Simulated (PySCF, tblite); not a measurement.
# C3H5BNO2+: geometry, infrared bands, NMR shifts and spin-spin couplings

Aim: predict the infrared bands, NMR shifts and spin-spin couplings of C3H5BNO2+ (`OB(O)C[c+]1cn1`).

Programs: tblite 0.8.0 and PySCF 2.14.0, with density-fitted response routines of our own. Each step states its level of theory. These are calculated values for one molecule in the gas phase, unless marked as measured. Atoms are numbered from 0 throughout.

## (1) Starting geometry

12 atoms, charge 1, multiplicity 1; geometry from: force field or distance geometry start.

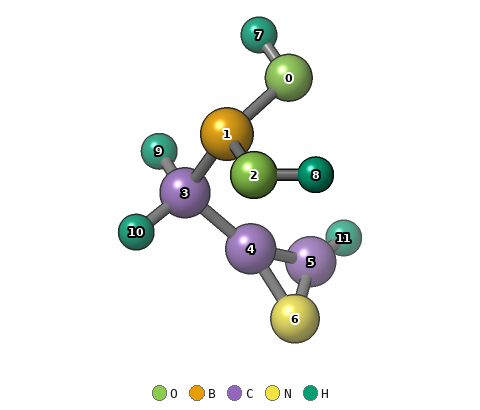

The starting geometry (oxygen green, boron amber, carbon purple, nitrogen yellow, hydrogen teal), atoms numbered.

## (2) Optimising the geometry with GFN2-xTB

What the job is given:

```
{"job": {"kind": "relax", "xc": "GFN2-xTB", "basis": "xTB"}, "charge": 1, "multiplicity": 1}
O     -1.392500     1.132500     0.651500
B     -1.357100    -0.151800    -0.080700
O     -1.636700    -1.344200     0.765900
C     -0.096100    -0.272800    -1.063700
C      1.119300    -0.316500    -0.200500
C      2.108100     0.398900     0.414300
N      2.074500    -0.943900     0.507300
H     -1.626400     1.861300    -0.000500
H     -1.462700    -1.131500     1.733200
H     -0.151100     0.603600    -1.727600
H     -0.111700    -1.212400    -1.649900
H      2.533600     1.376000     0.624800
```

Run with:

```sh
OMP_NUM_THREADS=1 python probes_run.py task.json out
```

This one command runs all jobs of the session in turn.

Output:

```text
step      E/eV     max force
  0    -563.19853    6.008
  1    -564.22662    3.598
  2    -564.52204    3.847
  3    -564.73708    1.616
  4    -564.82292    0.923
  5    -564.97493    1.124
  6    -565.09731    1.133
  7    -565.16906    0.948
  8    -565.25867    0.805
  9    -565.31447    0.791
 10    -565.36089    0.636
 11    -565.38191    1.032
 12    -565.39975    0.322
 13    -565.40658    0.238
 14    -565.41101    0.167
 15    -565.41586    0.191
 16    -565.42049    0.205
 17    -565.42551    0.156
 18    -565.42812    0.126
 19    -565.43016    0.126
 20    -565.43225    0.141
 21    -565.43473    0.127
 22    -565.43703    0.129
 23    -565.43904    0.137
 24    -565.44129    0.138
 25    -565.44421    0.148
 26    -565.44684    0.129
 27    -565.44849    0.128
 28    -565.44973    0.107
 29    -565.45118    0.126
 30    -565.45332    0.164
 31    -565.45609    0.160
 32    -565.45865    0.127
 33    -565.46048    0.128
 34    -565.46203    0.115
 35    -565.46362    0.096
 36    -565.46490    0.083
 37    -565.46580    0.076
 38    -565.46654    0.086
 39    -565.46737    0.094
 40    -565.46834    0.091
 41    -565.46911    0.068
 42    -565.46953    0.053
 43    -565.46983    0.049
 44    -565.47019    0.048
 45    -565.47054    0.044
 46    -565.47078    0.032
 47    -565.47094    0.029
 48    -565.47114    0.044
 49    -565.47143    0.055
 50    -565.47174    0.047
 51    -565.47198    0.039
 52    -565.47215    0.033
 53    -565.47230    0.028
 54    -565.47242    0.025
 55    -565.47253    0.027
 56    -565.47264    0.032
 57    -565.47281    0.040
 58    -565.47308    0.061
 59    -565.47341    0.064
 60    -565.47370    0.040
 61    -565.47390    0.035
 62    -565.47406    0.028
 63    -565.47422    0.038
 64    -565.47437    0.038
 65    -565.47453    0.034
 66    -565.47472    0.037
 67    -565.47499    0.041
 68    -565.47527    0.037
 69    -565.47547    0.026
 70    -565.47560    0.029
 71    -565.47574    0.034
 72    -565.47601    0.052
 73    -565.47653    0.084
 74    -565.47736    0.102
 75    -565.47837    0.105
 76    -565.47915    0.090
 77    -565.47979    0.121
 78    -565.48055    0.098
 79    -565.48145    0.100
 80    -565.48222    0.125
 81    -565.48306    0.087
 82    -565.48383    0.072
 83    -565.48445    0.061
 84    -565.48525    0.082
 85    -565.48427    0.231
 86    -565.48689    0.143
 87    -565.48788    0.084
 88    -565.48695    0.327
 89    -565.49040    0.101
 90    -565.49153    0.070
 91    -565.48971    0.365
 92    -565.49386    0.066
 93    -565.49492    0.055
 94    -565.49202    0.428
 95    -565.49708    0.127
 96    -565.49792    0.065
 97    -565.49904    0.159
 98    -565.49994    0.078
 99    -565.50079    0.061
100    -565.50179    0.061
101    -565.50226    0.134
102    -565.50284    0.085
103    -565.50365    0.098
104    -565.50450    0.141
105    -565.50542    0.132
106    -565.50658    0.130
107    -565.50755    0.147
108    -565.50854    0.125
109    -565.50957    0.190
110    -565.51128    0.183
111    -565.50989    0.520
112    -565.51394    0.281
113    -565.51641    0.211
114    -565.51836    0.170
115    -565.51940    0.190
116    -565.52090    0.110
117    -565.52239    0.189
118    -565.52398    0.171
119    -565.52587    0.108
120    -565.52618    0.308
121    -565.52482    0.516
122    -565.52811    0.161
123    -565.52898    0.161
124    -565.52978    0.173
125    -565.53089    0.178
126    -565.53317    0.222
127    -565.53380    0.290
128    -565.53231    0.399
129    -565.53485    0.231
130    -565.53683    0.078
131    -565.53733    0.089
132    -565.53791    0.062
133    -565.53830    0.116
134    -565.53848    0.098
135    -565.53874    0.079
136    -565.53897    0.069
137    -565.53932    0.066
138    -565.53958    0.039
139    -565.53974    0.038
140    -565.53991    0.033
141    -565.54010    0.049
142    -565.54017    0.056
143    -565.54026    0.037
144    -565.54032    0.039
145    -565.54039    0.047
146    -565.54049    0.050
147    -565.54065    0.056
148    -565.54082    0.038
149    -565.54094    0.025
150    -565.54098    0.031
151    -565.54102    0.019
152    -565.54105    0.018
153    -565.54109    0.013
154    -565.54110    0.010
```

Along the way: (not every step is listed)

```
step  energy from step 0 (eV)  largest force (eV/Å)
   0                   0.0000                6.0076
   1                  -1.0281                3.5976
   2                  -1.3235                3.8472
   3                  -1.5385                1.6162
   4                  -1.6244                0.9233
   5                  -1.7764                1.1241
   6                  -1.8988                1.1332
   7                  -1.9705                0.9476
   8                  -2.0601                0.8048
  22                  -2.2385                0.1285
  36                  -2.2664                0.0830
  50                  -2.2732                0.0468
  64                  -2.2758                0.0376
  78                  -2.2820                0.0976
  92                  -2.2953                0.0662
 106                  -2.3080                0.1301
 120                  -2.3276                0.3079
 134                  -2.3400                0.0979
 148                  -2.3423                0.0383
 149                  -2.3424                0.0253
 150                  -2.3424                0.0310
 151                  -2.3425                0.0194
 152                  -2.3425                0.0185
 153                  -2.3426                0.0127
 154                  -2.3426                0.0097
```

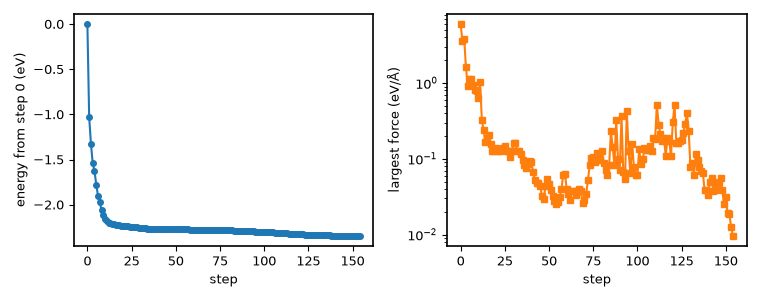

Energy and force, step by step.

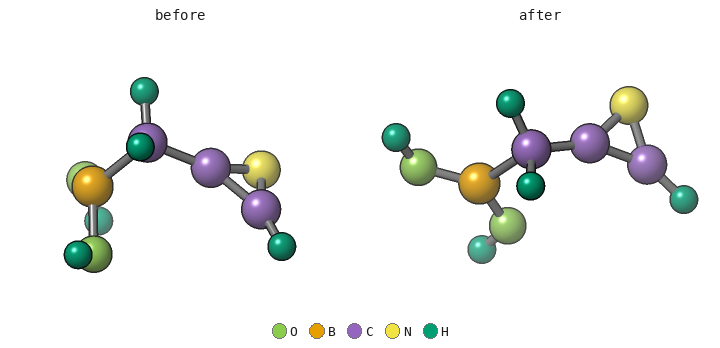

Before and after, at one scale.

Distances of close pairs at the start and the end, largest changes first:

```
 bond  before (Å)  after (Å)  change (Å)
O0–B1       1.479      1.303      -0.175
B1–O2       1.489      1.318      -0.170
B1–C3       1.603      1.747      +0.143
C3–C4       1.491      1.379      -0.112
O0–H7       1.005      0.956      -0.049
C5–N6       1.346      1.300      -0.047
O2–H8       1.006      0.962      -0.044
C4–N6       1.344      1.378      +0.034
```

The end geometry stands in the next job.

## (3) Vibrational analysis with GFN2-xTB

What the job is given:

```
{"job": {"kind": "ir", "xc": "GFN2-xTB", "basis": "xTB"}, "charge": 1, "multiplicity": 1}
O     -2.390158    -0.143782    -0.137271
B     -1.166550     0.050470     0.267333
O     -0.722662     0.021686     1.508438
C      0.065520     0.445260    -0.906411
C      1.213812    -0.151067    -0.428911
C      2.306411    -0.308705     0.412788
N      2.003260    -1.280211    -0.395978
H     -2.750293    -0.116109    -1.022555
H     -1.349490    -0.113939     2.225121
H      0.067469     1.533042    -0.853039
H     -0.264298     0.052089    -1.864840
H      2.988178     0.010580     1.169299
```

Output:

```text
mode    cm-1     km/mol
  1      27.9      4.28
  2     101.5      1.60
  3     133.1     15.97
  4     287.3      1.93
  5     329.0      5.96
  6     385.1     12.84
  7     440.3     30.31
  8     475.1     68.27
  9     520.6    163.75
 10     580.4    128.07
 11     624.0    209.96
 12     769.8    565.68
 13     796.8     18.04
 14     832.5      7.33
 15     846.0     53.07
 16     887.7     39.99
 17     918.8    152.20
 18    1030.6    360.38
 19    1073.5    131.52
 20    1130.6    165.49
 21    1162.4     70.31
 22    1369.8      9.01
 23    1479.4     33.41
 24    1497.2    546.20
 25    1872.9    245.04
 26    2992.3     16.83
 27    3026.0      3.46
 28    3194.8     99.08
 29    3548.4    115.00
 30    3614.7    143.19
```

Hardware: 1 thread of Arm Neoverse N1, shared host.

Which atoms move in the most intense modes:

```csv
cm⁻¹,km/mol,atoms
521,163.8,H7 82 %
624,210.0,"H8 75 %, O2 13 %"
770,565.7,"H7 79 %, O0 15 %"
919,152.2,"H8 53 %, O2 31 %, O0 10 %"
1031,360.4,"H9 36 %, C3 20 %, H10 13 %, C5 11 %"
1131,165.5,"H9 22 %, C4 18 %, B1 16 %, C5 12 %"
1497,546.2,"B1 67 %, O0 13 %, O2 10 %"
1873,245.0,"C4 51 %, C5 21 %, N6 18 %"
```

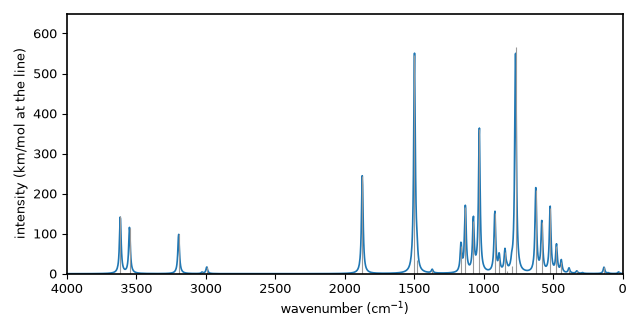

The infrared spectrum from these modes, unscaled. Lines are broadened to a width of 14 cm⁻¹ (Lorentzian).

## (4) Shielding tensors: PBE0/pcSseg-1

The job, as its differences from that of step 3:

```diff
@@ -1,2 +1,2 @@
-{"job": {"kind": "ir", "xc": "GFN2-xTB", "basis": "xTB"}, "charge": 1, "multiplicity": 1}
+{"job": {"kind": "nmr", "xc": "PBE0", "basis": "pcSseg-1"}, "charge": 1, "multiplicity": 1}
 O     -2.390158    -0.143782    -0.137271
```

Level: GIAO PBE0/pcSseg-1 NMR shielding, non-relativistic, gas phase.

Output:

```text
coarse grid: 10680 points
cycle   1  E = -346.4922631386  dE =  1.620e+00  |g| = 8.662e-01  |ddm| = 3.174e+00
cycle   2  E = -346.3263661737  dE =  1.659e-01  |g| = 1.271e+00  |ddm| = 1.442e+00
cycle   3  E = -346.6289370874  dE = -3.026e-01  |g| = 1.107e-01  |ddm| = 9.199e-01
cycle   4  E = -346.6304021350  dE = -1.465e-03  |g| = 7.657e-02  |ddm| = 1.207e-01
cycle   5  E = -346.6314970083  dE = -1.095e-03  |g| = 9.876e-03  |ddm| = 4.776e-02
cycle   6  E = -346.6315094863  dE = -1.248e-05  |g| = 5.872e-03  |ddm| = 9.808e-03
cycle   7  E = -346.6315164349  dE = -6.949e-06  |g| = 1.401e-03  |ddm| = 4.848e-03
final grid: 105104 points
cycle   8  E = -346.6911550996  dE = -3.901e-05  |g| = 9.952e-03  |ddm| = 2.805e-02
cycle   9  E = -346.6911337464  dE =  2.135e-05  |g| = 1.470e-02  |ddm| = 1.526e-02
cycle  10  E = -346.6911740405  dE = -4.029e-05  |g| = 1.529e-03  |ddm| = 9.462e-03
cycle  11  E = -346.6911745307  dE = -4.902e-07  |g| = 4.796e-04  |ddm| = 1.384e-03
cycle  12  E = -346.6911745735  dE = -4.284e-08  |g| = 1.300e-04  |ddm| = 3.623e-04
cycle  13  E = -346.6911745768  dE = -3.318e-09  |g| = 2.966e-05  |ddm| = 1.053e-04
cycle  14  E = -346.6911745770  dE = -1.505e-10  |g| = 1.373e-05  |ddm| = 2.954e-05
converged SCF energy = -346.6911745770

GIAO shielding tensors (ppm)
atom      isotropic    diamagn.    paramagn.     s11        s22        s33       span
  0 O      201.057     384.486    -183.429     95.902    251.881    255.389    159.487
  1 B       83.202     195.539    -112.337     55.768     84.773    109.064     53.296
  2 O      217.719     390.987    -173.268    126.891    251.428    274.837    147.947
  3 C      152.482     260.825    -108.343    114.408    156.597    186.441     72.033
  4 C      -35.358     252.146    -287.504   -164.192   -146.407    204.524    368.717
  5 C      -30.465     256.302    -286.767   -173.400    -97.204    179.208    352.607
  6 N     -232.880     322.787    -555.667   -817.235   -206.109    324.702   1141.937
  7 H       25.580      29.660      -4.080     20.302     21.270     35.169     14.866
  8 H       26.358      28.801      -2.443     19.756     21.021     38.297     18.541
  9 H       26.794      29.404      -2.610     23.805     24.839     31.737      7.932
 10 H       27.185      30.402      -3.217     23.985     25.618     31.952      7.967
 11 H       18.848      30.013     -11.164     10.770     22.015     23.760     12.990
```

Wall time 24 s (1 thread of Arm Neoverse N1, shared host); peak memory 0.69 GiB.

Shifts follow as δ = σ(reference) − σ, with reference shieldings (ppm) from runs at the same level and on the same kind of geometry: ¹H TMS 31.72, ¹³C TMS 186.9, ¹⁵N NH3 267.7, ¹⁷O H2O 336.1, ¹¹B BF3·OEt2 100.1. The references are single molecules in the gas phase, so shifts against H2O, NH3, PH3, H3PO4 or CFCl3 are not on the usual liquid scales and can be off by tens of ppm. Atoms listed in one row are averaged.

```csv
atoms,σ (ppm),δ (ppm)
C4,-35.4,222.3
C5,-30.5,217.4
C3,152.5,34.4
H11,18.85,12.87
"H7, H8",25.97,5.75
"H9, H10",26.99,4.73
"O0, O2",209.4,126.7
B1,83.2,16.9
N6,-232.9,500.6
```

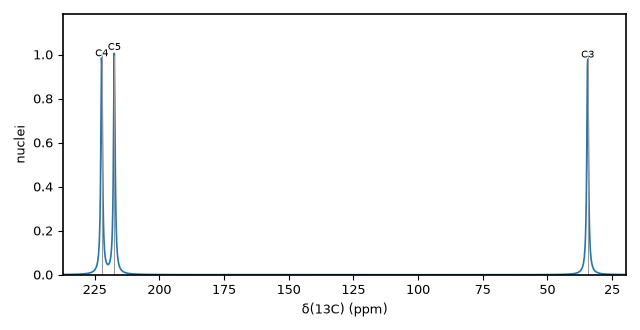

¹³C lines at the computed shifts, without couplings. Lines are broadened to a width of 0.75 ppm (Lorentzian).

Charges from the same density, by scheme (e):

```
 atoms  Mulliken    IAO  Hirshfeld  ESP fit
O0, O2     -0.37  -0.51      -0.22    -0.72
    B1      0.62   0.59       0.32     0.86
    C3     -0.38  -0.46      -0.09    -0.66
    C4      0.22   0.32       0.19     0.45
    C5      0.16   0.15       0.19     0.25
    N6     -0.08  -0.09       0.01    -0.18
```

IAO charges:

| atom | value (e) |
| --- | --- |
| O0 | -0.49 |
| B1 | 0.59 |
| O2 | -0.53 |
| C3 | -0.46 |
| C4 | 0.32 |
| C5 | 0.15 |
| N6 | -0.09 |
| H7 | 0.41 |
| H8 | 0.41 |
| H9 | 0.23 |
| H10 | 0.21 |
| H11 | 0.25 |

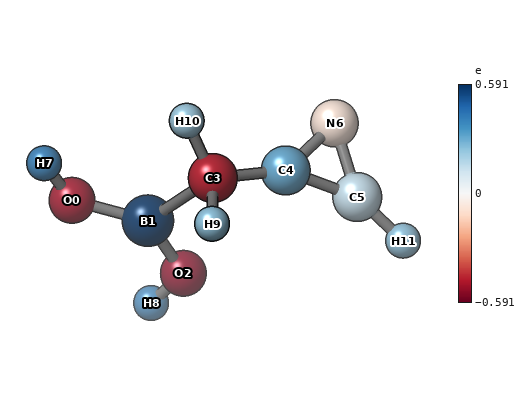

IAO charges, as colours on the atoms.

Mayer bond orders: O0–B1 1.32, B1–O2 1.30, B1–C3 0.69, C3–C4 1.32, C4–C5 1.02, C5–N6 1.50, N6–C4 1.17.

Ring of atoms C4, C5, N6: NICS(0) -20.7, NICS(1) -14.8, NICS(1)zz -26.4 ppm (means of both faces).

In rings of three or four atoms NICS is ruled by the nearby σ bonds, so it says little on aromaticity.

(Continued in part 2 of 2.)
